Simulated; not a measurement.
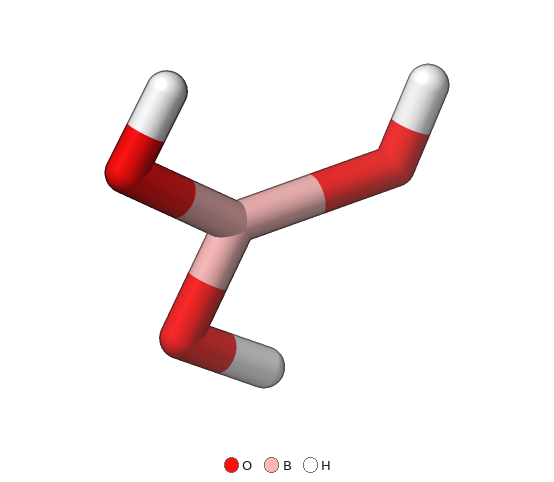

Starting geometry of the run.

Input:

```yaml
crystal:
  periodic: [false, false, false]
  atoms:
    - {symbol: O, position_ang: [-1.005258, 0.709043, 0.552087]}
    - {symbol: B, position_ang: [-0.045110, 0.018756, 0.213186]}
    - {symbol: O, position_ang: [0.220322, -0.244794, 1.172406]}
    - {symbol: O, position_ang: [0.660780, -0.421580, -1.008298]}
    - {symbol: H, position_ang: [-1.178956, 0.885659, -0.134331]}
    - {symbol: H, position_ang: [0.902375, -0.730184, 0.861874]}
    - {symbol: H, position_ang: [0.445846, -0.216900, -1.656923]}
basis:
  gaussian: {orbitals: def2-SVP}
hamiltonian: {xc: pbe, dispersion: d4}
relax: {f_tol: 0.03, max_steps: 250}
```

Command:

```sh
dft run in.yaml --threads 2 --pin off --events-out ev --progress --plain --max-ram 4352MiB
```

What the program printed (its end):

```
mean field -6857.64848498 eV, -252.0139335419 hartree, gradient 7.2e-6 eV, S^2 0.000000; 1 other end points of the search recorded, 0 dependent functions left out
the calculation of the forces begins
reference -6857.64851188 eV, -252.0139345304 hartree; 16, 16 occupied and 55, 55 virtual orbitals, 757 factors
Total energy: -6857.73330319 eV, -252.0170505538 hartree
Atom 0 at    -1.117830     0.807701     0.332555 Å, force     0.009287    -0.008027     0.009069 eV/Å
Atom 1 at    -0.011436    -0.007899     0.233518 Å, force    -0.010350     0.011216     0.007917 eV/Å
Atom 2 at     0.506556    -0.473738     1.414399 Å, force    -0.002221    -0.000014    -0.012303 eV/Å
Atom 3 at     0.605371    -0.384580    -0.949790 Å, force     0.002664    -0.003252     0.008640 eV/Å
Atom 4 at    -1.456792     1.118936    -0.521030 Å, force    -0.000844     0.001015    -0.010580 eV/Å
Atom 5 at     1.279945    -1.037359     1.241818 Å, force     0.003879    -0.002312     0.000772 eV/Å
Atom 6 at     0.194185    -0.023060    -1.751469 Å, force    -0.002416     0.001375    -0.003516 eV/Å
Dipole moment:     0.002556     0.041628    -0.631477 e Å
```

Run time: the run behind this (7 atoms in its input) took 11 s on 2 threads of Intel Xeon Platinum 8259CL. The host was shared, and the program was a development build.
